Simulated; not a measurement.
# F$_{4}$OSi$_{2}$ (SMILES F[Si]O[Si](F)(F)F): what the fields show

Input file:

```
crystal:
  periodic: [false, false, false]
  atoms:
    - symbol: F
      position_ang: [-3.759574, 1.411951, -0.493379]
    - symbol: F
      position_ang: [-0.486980, 0.391379, -1.624920]
    - symbol: F
      position_ang: [-0.716025, 0.097393, 0.939074]
    - symbol: F
      position_ang: [-0.234450, -1.950239, -0.561485]
    - symbol: O
      position_ang: [-2.625417, -0.844481, -0.648478]
    - symbol: Si
      position_ang: [-4.157129, -0.162463, -0.708979]
    - symbol: Si
      position_ang: [-1.028664, -0.571317, -0.474564]
basis:
  gaussian:
    orbitals: def2-SVPD
hamiltonian:
  xc: {name: PBE0}
output: {forces: true, orbitals: {seedname: orbitals}}
```

Launched as:

```sh
dft run input.yaml --threads 2 --pin off --max-ram 4350MiB --events-out events.jsonl --progress --plain --runs-dir runs
```

Geometry: r2SCAN-D4/def2-SVP.

All numbers below come from isolated molecule in a Gaussian basis; Kohn-Sham density functional theory, functional PBE0.

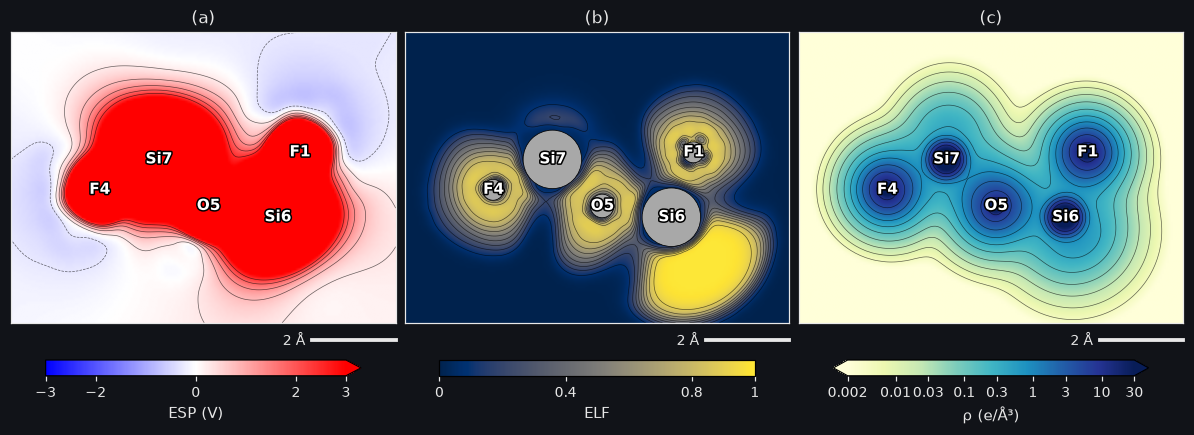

Figure 1. (a) molecular electrostatic potential; (b) ELF; (c) electron density on the plane of atoms F1, Si6 and O5. Grey discs cover the atomic cores in the ELF map.

What does the map show?

Atoms in the plane: F, O and Si. Si–F (1.59 Å): ρ is about 1.1 e/Å³ halfway; the ELF peaks at about 0.85 in the valence shell of F, 0.6 Å from its nucleus, and is about 0.50 at the midpoint. Si–O (1.63 Å): ρ at the midpoint is about 1.1 e/Å³; the ELF peaks at about 0.85 between the atoms; a polar covalent bond. Si–F (1.64 Å): ρ at the midpoint is about 0.96 e/Å³; the ELF peaks at about 0.85 in the valence shell of F, 0.6 Å from its nucleus, and is about 0.40 at the midpoint. Si–O (1.68 Å): the density is about 0.98 e/Å³ at the midpoint; the ELF peaks at about 0.85 between the atoms, as expected for a shared but strongly polarised pair. The ELF also peaks beside Si6, O5, F4 and F1, away from the bonds: lone-pair regions. In this plane, outside the dense part of the molecule, the potential is most negative (−0.7 V) near F1.

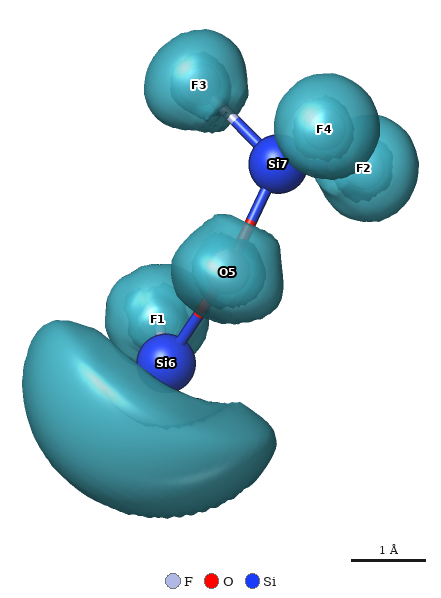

Figure 2. Isosurface of the ELF at 0.8 (cyan), seen at an oblique angle. Only the valence region is drawn (cores and ρ < 0.01 e/Å³ removed).

Where are the electrons localised?

The ELF exceeds this value in one lobe on Si, pointing away from the bonds (lone pairs), four regions wrapped around F (its lone pairs, merged into a ring or cap) and one region wrapped around O (its lone pairs, merged into a ring or cap).

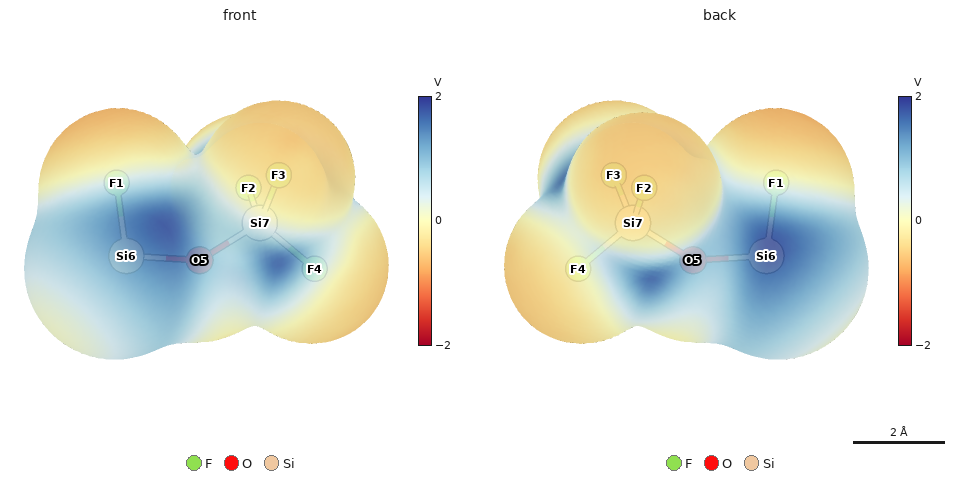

Figure 3. The molecular electrostatic potential painted on the density surface at 0.001 e/bohr³, seen from the front and from behind; red is negative and blue positive.

Where is the surface potential most negative and most positive?

The most negative region (about −0.7 V) lies over F1, the most positive (about +1.8 V) over Si6.

How polar is the molecule by this calculation?

Its dipole moment is 1.97 D.

The run behind this (7 atoms in its input) needed 2.9 s of wall time on 2 threads of Intel Xeon 6975P-C (Granite Rapids). The host was shared, so the time is rough. The program was a development build.
